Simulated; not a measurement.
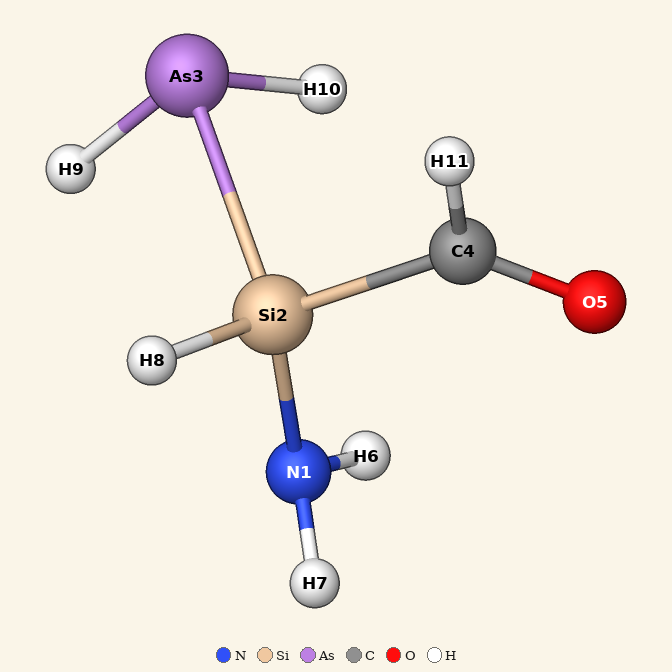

Harmonic vibrations computed with RKS PBE0-D4/def2-TZVP at a stationary point of the same level.

Question: How many imaginary frequencies does it have?

Answer: A minimum: no imaginary frequency, and the lowest mode lies at 53 cm⁻¹.

Question: How many vibrational modes are there, and where do they lie?

Answer: 27 modes: 53, 108, 116, 134, 167, 209, 334, 403, 462, 532, 553, 609, 733, 765, 884, 909, 915, 985, 1381, 1580, 1772, 2202, 2209, 2224, 2793, 3591, 3685 cm⁻¹.

Timing: the PBE0-D4/def2-TZVP vibrational analysis behind this (11 atoms in its input) took 3.8 min on 4 threads (processor not recorded). The program was a development build.
